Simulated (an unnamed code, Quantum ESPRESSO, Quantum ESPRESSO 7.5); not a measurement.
## Band offsets of the CdS/Ge(110) superlattice, 5 + 5 layers, a = 5.733 Å

Wanted: the band alignment of the CdS/Ge(110) superlattice, 5 + 5 layers, a = 5.733 Å.

Method: plane-wave DFT, LDA, GBRV ultrasoft pseudopotentials (cross-check by the unnamed code with PAW datasets), in Quantum ESPRESSO 7.5.

### Step 1. Starting point

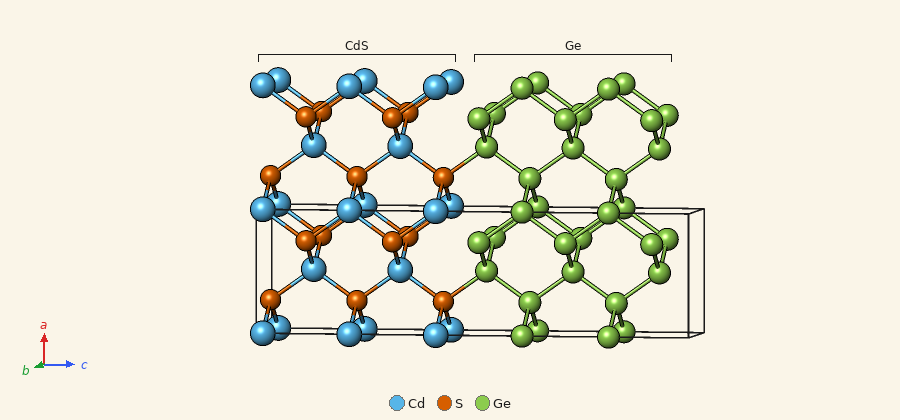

Start, viewed from the side, with the c axis across the page; cadmium blue, sulfur orange, germanium green. 2×1×1 cells are drawn. Some periodic images of atoms are drawn too.

The cell holds 20 atoms: 5 Cd, 5 S and 10 Ge. Its edges and angles: a = 5.733 Å, b = 4.054 Å, c = 20.269 Å, α = 90.0°, β = 90.0°, γ = 90.0°. Regions: CdS, 10 atoms (5 Cd and 5 S); Ge, 10 atoms (10 Ge). The structure's axis is c.

### Step 2. The superlattice in the unnamed code, atoms held

The atoms stay on the ideal cubic sites, so that each half of the superlattice is the very crystal whose bulk edges are computed below.

input.yaml

```yaml
crystal:
  lattice:
    - [5.733, 0.0, 0.0]
    - [0.0, 4.0538431765, 0.0]
    - [0.0, 0.0, 20.2692158827]
  atoms:
    - { symbol: Cd, position: [0.0, 0.0, 0.0] }
    - { symbol: S, position: [0.25, 0.5, 0.0] }
    - { symbol: Cd, position: [0.5, 0.5, 0.1] }
    - { symbol: S, position: [0.75, 0.0, 0.1] }
    - { symbol: Cd, position: [0.0, 0.0, 0.2] }
    - { symbol: S, position: [0.25, 0.5, 0.2] }
    - { symbol: Cd, position: [0.5, 0.5, 0.3] }
    - { symbol: S, position: [0.75, 0.0, 0.3] }
    - { symbol: Cd, position: [0.0, 0.0, 0.4] }
    - { symbol: S, position: [0.25, 0.5, 0.4] }
    - { symbol: Ge, position: [0.5, 0.5, 0.5] }
    - { symbol: Ge, position: [0.75, 0.0, 0.5] }
    - { symbol: Ge, position: [0.0, 0.0, 0.6] }
    - { symbol: Ge, position: [0.25, 0.5, 0.6] }
    - { symbol: Ge, position: [0.5, 0.5, 0.7] }
    - { symbol: Ge, position: [0.75, 0.0, 0.7] }
    - { symbol: Ge, position: [0.0, 0.0, 0.8] }
    - { symbol: Ge, position: [0.25, 0.5, 0.8] }
    - { symbol: Ge, position: [0.5, 0.5, 0.9] }
    - { symbol: Ge, position: [0.75, 0.0, 0.9] }
kpoints:
  mp_grid: { grid: [6, 8, 1] }
hamiltonian:
  xc: lda
scf:
  occupations: { method: fermi_dirac, width: 0.02 }
  convergence: { dr2_threshold: 1.0e-08 }
output:
  eigenvalues: true
  write_potential: true
  write_density: true
  volumetric_format: npy
checkpoint:
  write: relax.run
  compress: false
  write_wavefunctions: false
```

On the command line:

```
> dft run input.yaml --threads 4 --pin off --max-ram 16384MiB --backend cpu --events-out ev --progress --plain --runs-dir out
```

Numbers of over 12 decimals in the logs are rounded to 6 here.

Log:

```text
Engine: dft, aarch64-unknown-linux-gnu
Pseudopotentials: kind: paw
Pseudopotential: Cd, paw, valence charge 20, recommended cutoff 420 eV (normal), Cd.paw
Pseudopotential: S, paw, valence charge 6, recommended cutoff 420 eV (normal), S.paw
Pseudopotential: Ge, paw, valence charge 14, recommended cutoff 420 eV (normal), Ge.paw
Functional definition: SPW92
  exchange = slater_x
  correlation = pw_c
Crystal: 20 atoms, lattice volume = 471.070 Å³
Basis set: ecut = 420 eV, 9233 PW (Γ)
Bands: 162, of which v1, the nominal top of the filled ones, is band 135 counted from 1 (134 counted from 0)
Symmetry: 4 space group operations
Space group: Pmm2 (ITA 25), of the structure as read, at distance tolerance 7.8e-5 Å
k-points: 20 of 48 (time reversal used)
Non-local potential: Cd, projectors of the file, l = 0: 3, l = 1: 2, l = 2: 2, l = 3: 1
Non-local potential: S, projectors of the file, l = 0: 2, l = 1: 2, l = 2: 2
Non-local potential: Ge, projectors of the file, l = 0: 2, l = 1: 2, l = 2: 3, l = 3: 1
PAW form: soft (Blöchl's): semilocal exchange-correlation on the pseudo side does not see the compensation charge
PAW frozen core: Cd, regenerated for the run's functional, and the local potential with it (the file was generated under x = pbe(κ = 0.804, μ = 0.219515), c = pbe(β = 0.066725))
PAW frozen core: S, regenerated for the run's functional, and the local potential with it (the file was generated under x = pbe(κ = 0.804, μ = 0.219515), c = pbe(β = 0.066725))
PAW frozen core: Ge, regenerated for the run's functional, and the local potential with it (the file was generated under x = pbe(κ = 0.804, μ = 0.219515), c = pbe(β = 0.066725))
PAW one-centre angular grid: Cd, 590 points (default); XC on 64 Gauss nodes
PAW one-centre angular grid: S, 110 points (default); XC on 64 Gauss nodes
PAW one-centre angular grid: Ge, 590 points (default); XC on 64 Gauss nodes
Initial density: superposition of atomic densities (neutral atoms: chi_scale 0, normalization atom), corrected by the library's trained network
Initial wavefunctions: pseudopotential atomic-orbital guess
Functional: x = slater, c = lda
SCF iter   1: F=—  HF=-87098.892816 eV  |F-HF|=—  |Δ(HF+E_count)|=         —  Δρ=7.19e-3  dr2=2.04e-1  ethr=1.77e-3  ⟨swp⟩=6.0  Hψ=11326  notcnv=0  defer=10
preconditioner: auto → LDOS  [metal: Δε(μ)=0.025 eV  Ē_g=18.025 eV  σ=0.020 eV  W_gap=0.30  n_scr=130 (ndim 8)  ℏωp=25.9 eV  f_vac=0.096  D(μ)=1.38/eV (n_scr^D=4)  β→1.0]
SCF iter   2: F=—  HF=-87098.901040 eV  |F-HF|=—  |Δ(HF+E_count)|=   8.22e-3  Δρ=6.54e-3  dr2=1.91e-1  ethr=7.54e-5  ⟨swp⟩=3.0  Hψ=6700  notcnv=0  defer=407
SCF iter   3: F=—  HF=-87098.833405 eV  |F-HF|=—  |Δ(HF+E_count)|=   6.76e-2  Δρ=1.12e-3  dr2=4.78e-3  ethr=7.06e-5  ⟨swp⟩=2.6  Hψ=5679  notcnv=0  defer=407
SCF iter   4: F=—  HF=-87098.832042 eV  |F-HF|=—  |Δ(HF+E_count)|=   1.36e-3  Δρ=3.07e-4  dr2=6.27e-4  ethr=1.77e-6  ⟨swp⟩=2.0  Hψ=6224  notcnv=0  defer=407
SCF iter   5: F=—  HF=-87098.831849 eV  |F-HF|=—  |Δ(HF+E_count)|=   1.94e-4  Δρ=3.66e-5  dr2=5.25e-6  ethr=2.32e-7  ⟨swp⟩=2.0  Hψ=4120  notcnv=0  defer=407
SCF iter   6: F=—  HF=-87098.831953 eV  |F-HF|=—  |Δ(HF+E_count)|=   1.05e-4  Δρ=1.33e-5  dr2=1.62e-6  ethr=1.94e-9  ⟨swp⟩=2.0  Hψ=5493  notcnv=0  defer=407
SCF iter   7: F=—  HF=-87098.831953 eV  |F-HF|=—  |Δ(HF+E_count)|=   3.79e-7  Δρ=2.70e-6  dr2=4.10e-8  ethr=6.01e-10  ⟨swp⟩=2.0  Hψ=4333  notcnv=0  defer=407
SCF iter   8: F=-87098.831953 eV  HF=-87098.831953 eV  |F-HF|=4.00e-9  |Δ(HF+E_count)|=   2.58e-9  Δρ=9.39e-7  dr2=5.66e-9  ethr=3.70e-12  ⟨swp⟩=8.3  Hψ=11645  notcnv=0
SCF 1 converged in 8 iterations: F = -87098.831953 eV  dr2 = 5.66e-9
  greatest PAW one-centre occupation: 1.000 electrons in one spin orbital (limit 2), on the Cd atom at site 8 (counted from 0), in its partial waves of l = 0
SCF converged after 8 iterations
Free energy (F): -87098.831953 eV
Harris-Foulkes:  -87098.831953 eV  (|F-HF|=4.00e-9)
Internal energy: -87098.830268 eV  (E = F + TS)
E sigma→0 (E₀):  -87098.831111 eV
Entropy (-TS):   -0.001685 eV (-0.084 meV/atom)
Fermi energy:    8.064757 eV
--- Per-component energies (eV) ---
  E_band       = -4098.448181
  E_kinetic    = 4180.770339
  E_local      = -45232.933370  (includes V_loc(G=0)·N_el)
  E_nonlocal   = 4561.396045
  E_hartree    = 20241.330409
  E_xc         = -2111.300423
  E_vxc        = -2197.380276  (∫ρ·V_xc dr)
  E_paw        = -41988.034257  (= ΣΔE_a)
  E_vpaw       = -5892.964776  (= ΣTr[D̂ρ^β])
  E_aug_tail   = 0.002992  (compensation charges beyond the density's cutoff)
  E_ewald      = -26773.744097
  E_core_change = 23.682094  (= ΣΔE_core)
  E_smearing   = -0.001685  (= −TS)
  E_closure    = 0.000000  (closes the sum)
  Σ components = -87098.831953   (vs F -87098.831953, Δ=0.00e0)
--- Band table (eV; the first three rows and the last of 20) ---
  k-point 0: bands = [... 131 lower, 7.3891, 7.7045, 7.9645, 8.0586, 8.0884, 9.0723, 9.3241, 9.3981, ... 23 higher]
  k-point 1: bands = [... 131 lower, 6.7541, 6.9597, 7.6441, 7.9800, 8.5736, 9.5223, 9.7994, 9.9418, ... 23 higher]
  k-point 2: bands = [... 131 lower, 6.3400, 6.3728, 7.0084, 7.7886, 8.8247, 9.4323, 9.7385, 9.9200, ... 23 higher]
  k-point 19: bands = [... 131 lower, 6.2468, 6.5024, 6.9246, 7.4028, 8.0885, 9.2288, 9.4834, 10.3067, ... 23 higher]
```

Wall time 54 s (4 threads of Arm Neoverse V1, shared host); peak memory 2.3 GiB.

Read from the output:

```
free energy             : -87098.8320 eV
energy at zero smearing : -87098.8311 eV
smearing term TS        : 0.001685 eV
Fermi energy            : 8.065 eV
gap by band count       : 0.02977 eV
symmetry operations     : 4
```

### Step 3. SCF with pw.x of bulk CdS

Each bulk is run alone at the common lattice constant, to place its band edges against its own mean potential.

Level of this step: plane-wave DFT, LDA, GBRV ultrasoft pseudopotentials (Quantum ESPRESSO 7.5).

System of this step: CdS, zinc blende at a = 5.733 Å. It takes space group F-43m (No. 216, cubic). Conventional cell: a = 5.733 Å, b = 5.733 Å, c = 5.733 Å, α = 90.00°, β = 90.00°, γ = 90.00°. Nearest to Cd lie 4 S at 2.48 Å. Nearest to S lie 4 Cd at 2.48 Å. Farther neighbours and most contacts between anions are not listed.

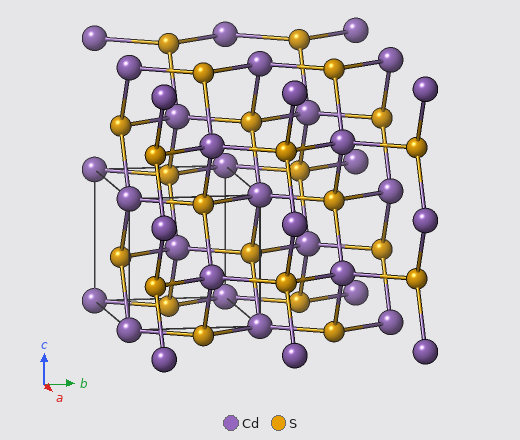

The cell of this step (cadmium purple, sulfur orange). 2×2×2 cells are drawn. Some periodic images of atoms are drawn too.

a.in

```
&control
  prefix = 'a'
  outdir = './out'
  pseudo_dir = './pseudo'
  calculation = 'scf'
  tprnfor = .true.
/
&system
  ibrav = 0
  nat = 4
  ntyp = 2
  ecutwfc = 40
  ecutrho = 200
  occupations = 'smearing'
  smearing = 'fd'
  degauss = 0.002
/
&electrons
  conv_thr = 1e-07
  mixing_beta = 0.5
  electron_maxstep = 120
/
ATOMIC_SPECIES
  Cd  112.4140  cd_lda_v1.uspp.F.UPF
  S   32.0600  s_lda_v1.4.uspp.F.UPF
CELL_PARAMETERS angstrom
  5.73300000000000 0.00000000000000 0.00000000000000
  0.00000000000000 4.05384317654248 0.00000000000000
  0.00000000000000 0.00000000000000 4.05384317654248
ATOMIC_POSITIONS crystal
  Cd  0.000000000000 0.000000000000 0.000000000000
  S   0.250000000000 0.500000000000 0.000000000000
  Cd  0.500000000000 0.500000000000 0.500000000000
  S   0.750000000000 0.000000000000 0.500000000000
K_POINTS automatic
  6 8 8 0 0 0
```

On the command line:

```
> OMP_NUM_THREADS=1 mpirun -n 4 pw.x -nk 4 -in a.in > a.out
```

Log:

```text
Program PWSCF v.7.5 starts
[citation notice left out]

     Parallel version (MPI & OpenMP), running on       4 processor cores
     Number of MPI processes:                 4
     Threads/MPI process:                     1

     MPI processes distributed on     1 nodes
[...]
Current dimensions of program PWSCF are:
     Max number of different atomic species (ntypx) = 10
     Max number of k-points (npk) =  40000
     Max angular momentum in pseudopotentials (lmaxx) =  4
     Found identity + ( -0.5000 -0.5000 -0.5000) symmetry
     This is a supercell, fractional translations are disabled
     Message from routine setup:
     using ibrav=0 with symmetry is DISCOURAGED, use correct ibrav instead

     K-points division:     npool     =       4
     Subspace diagonalization in iterative solution of the eigenvalue problem:
     a serial algorithm will be used

     G-vector sticks info
     --------------------
     sticks:   dense  smooth     PW     G-vecs:    dense   smooth      PW
     Sum        1331    1061    321                30373    21815    3609

     Using Slab Decomposition

     bravais-lattice index     =            0
     lattice parameter (alat)  =      10.8338  a.u.
     unit-cell volume          =     635.7882 (a.u.)^3
     number of atoms/cell      =            4
     number of atomic types    =            2
     number of electrons       =        36.00
     number of Kohn-Sham states=           22
     kinetic-energy cutoff     =      40.0000  Ry
     charge density cutoff     =     200.0000  Ry
     scf convergence threshold =      1.0E-07
     mixing beta               =       0.5000
     number of iterations used =            8  plain     mixing
     Exchange-correlation=  SLA  PZ   NOGX NOGC
                           (   1   1   0   0   0   0   0)

     celldm(1)=  10.833800  celldm(2)=   0.000000  celldm(3)=   0.000000
     celldm(4)=   0.000000  celldm(5)=   0.000000  celldm(6)=   0.000000

     crystal axes: (cart. coord. in units of alat)
               a(1) = (   1.000000   0.000000   0.000000 )
               a(2) = (   0.000000   0.707107   0.000000 )
               a(3) = (   0.000000   0.000000   0.707107 )

     reciprocal axes: (cart. coord. in units 2 pi/alat)
               b(1) = (  1.000000  0.000000  0.000000 )
               b(2) = (  0.000000  1.414214  0.000000 )
               b(3) = (  0.000000  0.000000  1.414214 )

     PseudoPot. # 1 for Cd read from file:
     ./pseudo/cd_lda_v1.uspp.F.UPF
     Pseudo is Ultrasoft + core correction, Zval = 12.0
     Generated by new atomic code, or converted to UPF format
     Using radial grid of  889 points,  6 beta functions with:
                l(1) =   0
                l(2) =   0
                l(3) =   1
                l(4) =   1
                l(5) =   2
                l(6) =   2
     Q(r) pseudized with  6 coefficients,  rinner =    1.000   1.000   1.000
                                                       1.000   1.000

     PseudoPot. # 2 for S  read from file:
     ./pseudo/s_lda_v1.4.uspp.F.UPF
     Pseudo is Ultrasoft + core correction, Zval =  6.0
     Generated by new atomic code, or converted to UPF format
     Using radial grid of  907 points,  6 beta functions with:
                l(1) =   0
                l(2) =   0
                l(3) =   1
                l(4) =   1
                l(5) =   2
                l(6) =   2
     Q(r) pseudized with  8 coefficients,  rinner =    1.300   1.300   1.300
                                                       1.300   1.300

     atomic species   valence    mass     pseudopotential
     Cd               12.00   112.41400     Cd( 1.00)
     S                 6.00    32.06000     S ( 1.00)

      8 Sym. Ops. (no inversion) found

   Cartesian axes

     site n.     atom                  positions (alat units)
         1        Cd     tau(   1) = (   0.0000000   0.0000000   0.0000000  )
         2        S      tau(   2) = (   0.2500000   0.3535534   0.0000000  )
         3        Cd     tau(   3) = (   0.5000000   0.3535534   0.3535534  )
         4        S      tau(   4) = (   0.7500000   0.0000000   0.3535534  )

     number of k points=    60  Fermi-Dirac smearing, width (Ry)=  0.0020
                       cart. coord. in units 2pi/alat
        k(    1) = (   0.0000000   0.0000000   0.0000000), wk =   0.0052083
        k(    2) = (   0.0000000   0.0000000   0.1767767), wk =   0.0208333
        k(    3) = (   0.0000000   0.0000000   0.3535534), wk =   0.0208333
        k(    4) = (   0.0000000   0.0000000   0.5303301), wk =   0.0208333
        k(    5) = (   0.0000000   0.0000000  -0.7071068), wk =   0.0104167
        k(    6) = (   0.0000000   0.1767767   0.1767767), wk =   0.0208333
        k(    7) = (   0.0000000   0.1767767   0.3535534), wk =   0.0416667
        k(    8) = (   0.0000000   0.1767767   0.5303301), wk =   0.0416667
        k(    9) = (   0.0000000   0.1767767  -0.7071068), wk =   0.0208333
        k(   10) = (   0.0000000   0.3535534   0.3535534), wk =   0.0208333
[...]
k(   60) = (  -0.5000000  -0.7071068  -0.7071068), wk =   0.0052083

     Dense  grid:    30373 G-vectors     FFT dimensions: (  50,  36,  36)

     Smooth grid:    21815 G-vectors     FFT dimensions: (  45,  32,  32)

     Check: negative core charge=   -0.000001

     Initial potential from superposition of free atoms

     starting charge      34.9999, renormalised to      36.0000

     negative rho (up, down):  3.852E-02 0.000E+00
     Starting wfcs are   26 randomized atomic wfcs

     Self-consistent Calculation

     iteration #  1     ecut=    40.00 Ry     beta= 0.50
     Davidson diagonalization with overlap
     ethr =  1.00E-02,  avg # of iterations =  3.0

     Threshold (ethr) on eigenvalues was too large:
     Diagonalizing with lowered threshold

     Davidson diagonalization with overlap
     ethr =  5.49E-04,  avg # of iterations =  2.0

     negative rho (up, down):  3.751E-02 0.000E+00

     total energy              =    -277.33269992 Ry
     estimated scf accuracy    <       0.20410069 Ry

     iteration #  2     ecut=    40.00 Ry     beta= 0.50
[...]
negative rho (up, down):  3.806E-02 0.000E+00

[...]
total energy              =    -277.39287832 Ry
     estimated scf accuracy    <       0.01724930 Ry

     iteration #  3     ecut=    40.00 Ry     beta= 0.50
[...]
negative rho (up, down):  3.849E-02 0.000E+00

[...]
total energy              =    -277.39443404 Ry
     estimated scf accuracy    <       0.00200865 Ry

     iteration #  4     ecut=    40.00 Ry     beta= 0.50
[...]
negative rho (up, down):  3.848E-02 0.000E+00

[...]
total energy              =    -277.39474945 Ry
     estimated scf accuracy    <       0.00026455 Ry

     iteration #  5     ecut=    40.00 Ry     beta= 0.50
[...]
negative rho (up, down):  3.855E-02 0.000E+00

[...]
total energy              =    -277.39489647 Ry
     estimated scf accuracy    <       0.00000780 Ry

     iteration #  6     ecut=    40.00 Ry     beta= 0.50
[...]
negative rho (up, down):  3.859E-02 0.000E+00

[...]
total energy              =    -277.39491035 Ry
     estimated scf accuracy    <       0.00001097 Ry

     iteration #  7     ecut=    40.00 Ry     beta= 0.50
[...]
negative rho (up, down):  3.859E-02 0.000E+00

[...]
total energy              =    -277.39491412 Ry
     estimated scf accuracy    <       0.00000158 Ry

     iteration #  8     ecut=    40.00 Ry     beta= 0.50
[...]
negative rho (up, down):  3.860E-02 0.000E+00

[...]
End of self-consistent calculation

          k = 0.0000 0.0000 0.0000 (  2725 PWs)   bands (ev):

    -6.6986  -6.0358  -1.9220  -1.9220  -1.9220  -1.7051  -1.5124  -1.5124
    -1.3596  -1.3596  -1.2553  -0.8656   1.7214   3.9010   3.9010   6.0435
     6.0436   6.0436   6.9793   9.2575  10.2332  12.3216

          k = 0.0000 0.0000 0.1768 (  2723 PWs)   bands (ev):

    -6.6489  -6.0372  -1.9073  -1.8983  -1.8911  -1.6966  -1.5299  -1.5155
    -1.3659  -1.3562  -1.2706  -0.7953   1.7229   3.5944   4.0070   5.2292
     5.8360   5.9946   7.7051   9.5784  10.5653  12.0849

          k = 0.0000 0.0000 0.3536 (  2715 PWs)   bands (ev):

    -6.5170  -6.0505  -1.8655  -1.8427  -1.7802  -1.7064  -1.5796  -1.4717
    -1.3787  -1.3417  -1.3074  -0.6949   1.7036   3.1725   4.0928   4.2998
     5.2574   5.8372   8.6568  10.0250  11.4098  11.8231

          k = 0.0000 0.0000 0.5303 (  2706 PWs)   bands (ev):

    -6.3485  -6.0973  -1.8035  -1.7861  -1.7288  -1.6509  -1.5713  -1.4070
    -1.3855  -1.3471  -1.2970  -0.7902   1.7777   3.0514   3.2265   4.4759
     4.7139   5.5552   9.5508  10.3712  11.7496  11.9530

          k = 0.0000 0.0000-0.7071 (  2720 PWs)   bands (ev):

    -6.1972  -6.1972  -1.7504  -1.7503  -1.7294  -1.7292  -1.4048  -1.4047
    -1.3756  -1.3754  -1.1009  -1.1009   2.2352   2.2352   3.7290   3.7290
     5.1613   5.1614  10.2473  10.2473  11.9471  11.9472

          k = 0.0000 0.1768 0.1768 (  2713 PWs)   bands (ev):

    -6.6011  -6.0368  -1.8844  -1.8712  -1.8712  -1.6837  -1.5765  -1.4802
    -1.3799  -1.3445  -1.2877  -0.7419   1.7295   3.6548   3.7408   4.9235
     5.6659   5.6659   8.2027  10.0183  10.7705  11.6209

[...]
the Fermi energy is     6.5283 ev

!    total energy              =    -277.39491452 Ry
     estimated scf accuracy    <          5.4E-09 Ry
     smearing contrib. (-TS)   =      -0.00000000 Ry
     internal energy E=F+TS    =    -277.39491452 Ry

     The total energy is F=E-TS. E is the sum of the following terms:
     one-electron contribution =     -72.24355376 Ry
     hartree contribution      =      63.40163387 Ry
     xc contribution           =     -94.88282088 Ry
     ewald contribution        =    -173.67017376 Ry

     convergence has been achieved in   8 iterations

     negative rho (up, down):  3.860E-02 0.000E+00

     Forces acting on atoms (cartesian axes, Ry/au):

     atom    1 type  1   force =     0.00000000    0.00000000    0.00000000
     atom    2 type  2   force =    -0.00000552    0.00000000    0.00000000
     atom    3 type  1   force =     0.00000000    0.00000000    0.00000000
     atom    4 type  2   force =     0.00000552    0.00000000    0.00000000

     Total force =     0.000008     Total SCF correction =     0.000052
     SCF correction compared to forces is large: reduce conv_thr to get better values

[...]
=------------------------------------------------------------------------------=
   JOB DONE.
=------------------------------------------------------------------------------=
```

Read from the output:

```
free energy  : -3774.1501 eV
Fermi energy : 6.528 eV
```

The run needed 8 iterations to bring the estimated error under 1e-07 Ry.

[end of part 1 of 7]

[Logs are printed without paths, hosts, clocks, repeated set-up lines and the standing remarks that a program may print on its own settings, such as how far it seeks lower states.]

[Hosts, paths, dates, database ids (printed as entryN), source tags and the programs' standing remarks are cut or masked in the printed files.]

[Maps of the electrostatic potential energy from the unnamed code leave out the sawtooth potential of an applied field or a dipole correction, so their vacuum need not be flat; planar profiles and work functions include it.]
